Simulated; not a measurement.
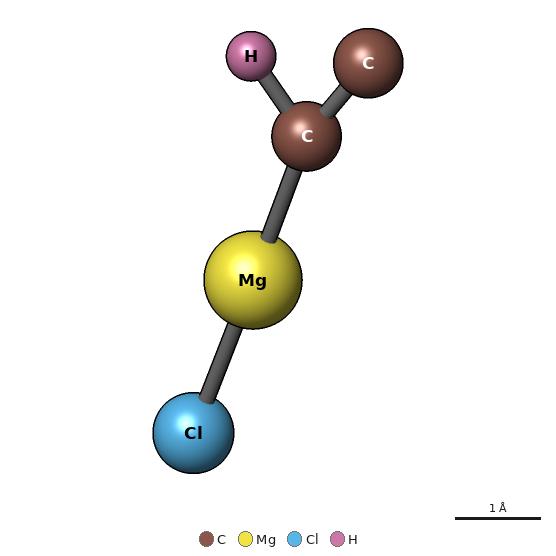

A ball-and-stick model of a molecule. Every bond is drawn as one stick, whatever its order.

Computed geometry: PBE0-D4/def2-TZVP optimisation. No frequency run is at hand to confirm it as a minimum.

What does the picture show?

It has 5 atoms: 2 carbon, 1 hydrogen, 1 chlorine and 1 magnesium (C₂HClMg). All atoms lie on one plane. Coordination: 1 C T-shaped; 1 Mg linear.

The parts below concern this one geometry. Atoms keep their numbers from picture to picture.

### Shape

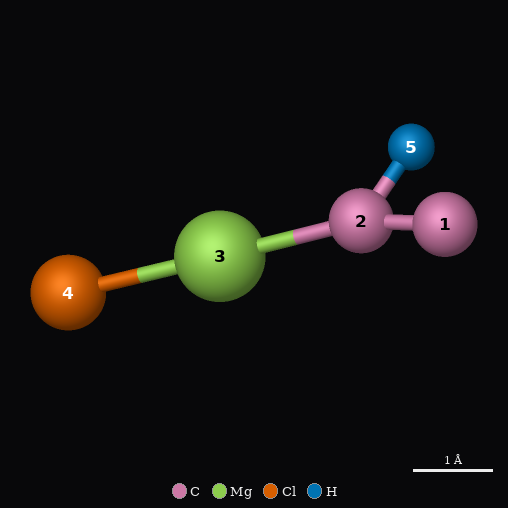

No frequency run is at hand to confirm it as a minimum.

Estimate the angles C1–C2–Mg3, C1–C2–H5, Mg3–C2–H5, C2–Mg3–Cl4.

```
     angle  degrees
 C1–C2–Mg3    162.5
  C1–C2–H5     71.6
 Mg3–C2–H5    126.0
C2–Mg3–Cl4    179.3
```

### Electronic properties

No frequency run is at hand to confirm it as a minimum. Level of theory: RKS PBE0-D4/def2-TZVPP.

Predict the main results.

- HOMO energy (Kohn–Sham orbital): −7.84 eV
- LUMO energy (Kohn–Sham orbital): −1.62 eV
- HOMO–LUMO gap: 6.22 eV

### Charges

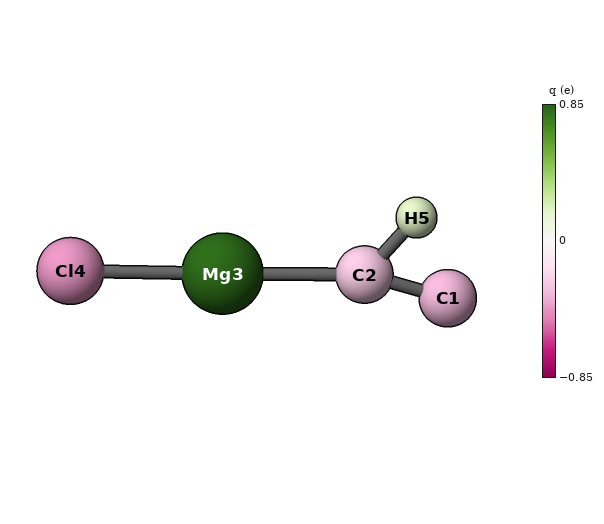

Atoms are coloured by their Mulliken charges. No frequency run is at hand to confirm it as a minimum. Properties computed with RKS PBE0-D4/def2-TZVP.

List the Mulliken charges.

```tsv
atom	value (e)
C1	−0.33
C2	−0.26
Mg3	0.81
Cl4	−0.42
H5	0.20
```

### Dipole moment

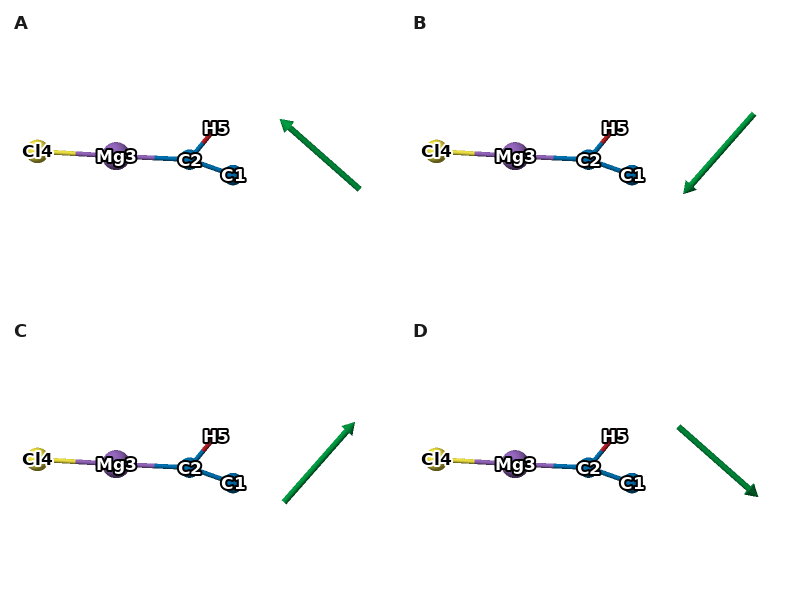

The same molecule four times, each with an arrow. No frequency run is at hand to confirm it as a minimum. Level of theory: RKS PBE0-D4/def2-TZVP.

**Which arrow points along the dipole moment, from the negative to the positive end?**

A. The dipole moment is 1.78 D; it points from the side of C1 to the side of Cl4 (the outermost atoms at the two ends).

Mulliken values depend strongly on the basis set and can even reverse the polarity of a bond.

Wall time of the runs with 5 atoms in the input: PBE0-D4/def2-TZVPP, 1.6 s; PBE0-D4/def2-TZVP, 17 s. They ran on 2 threads of Arm Neoverse V2. Launch command: `dft run in.yaml --threads 2 --pin off --events-out ev --progress --plain --max-ram 4352MiB`. The times give a sense of scale, and aren't a controlled comparison. The hosts were shared, so the times are rough. The program was a development build.
